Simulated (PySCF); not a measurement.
Input file:

```
{"job": {"kind": "uv", "xc": "CAM-B3LYP", "basis": "def2-SVPD", "nstates": 8, "ntriplets": 3}, "charge": 0, "multiplicity": 1}
O     -0.625318     0.512422     2.143211
C     -0.924079    -0.056336     1.139635
C     -1.959766     0.299688     0.095720
S     -1.050303    -0.682990    -1.193508
O     -0.030299     0.195511    -1.771589
C     -0.270536    -1.229151     0.442474
S      1.505328    -1.331479     0.413482
Si     2.094667     0.569711    -0.499880
H     -2.929434    -0.152469     0.287654
H     -2.070405     1.361596    -0.109939
H     -0.670363    -2.193997     0.748412
H      2.375155     0.388989    -1.909746
H      1.188381     1.595831    -0.018028
H      3.366294     0.722200     0.209936
```

Run with:

```sh
OMP_NUM_THREADS=1 python probes_run.py task.json out
```

Geometry: GFN2-xTB.

Method: CAM-B3LYP/def2-SVPD, SCF density, gas phase (PySCF).

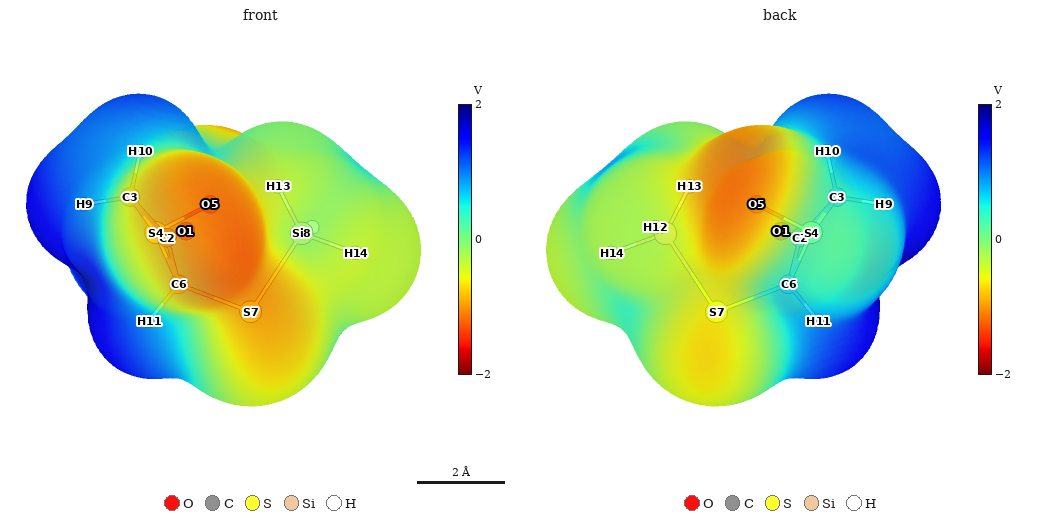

C3H6O2S2Si. The electrostatic potential painted on the density surface at 0.001 e/bohr³, seen from the front and from behind; the colour scale runs from red (negative) to blue (positive).

**Which sites attract a positive test charge, and which a negative one?**

A positive charge is drawn to the negative regions and a negative charge to the positive ones. The most negative region (about −1.3 V, or −30 kcal/mol for a unit charge) lies over O1, the most positive (about +1.9 V, or +44 kcal/mol for a unit charge) over C3, S4 and C6. O1 is a likely acceptor of a hydrogen bond.

**What dipole moment does the calculation give?**

Its dipole moment is 4.07 D.

Cost: the TDDFT CAM-B3LYP/def2-SVPD run behind this (14 atoms in its input) needed 2.1 min of wall time on one thread of Arm Neoverse N1, with a peak memory of 1 GiB. The host was shared with other jobs, which can slow a run.
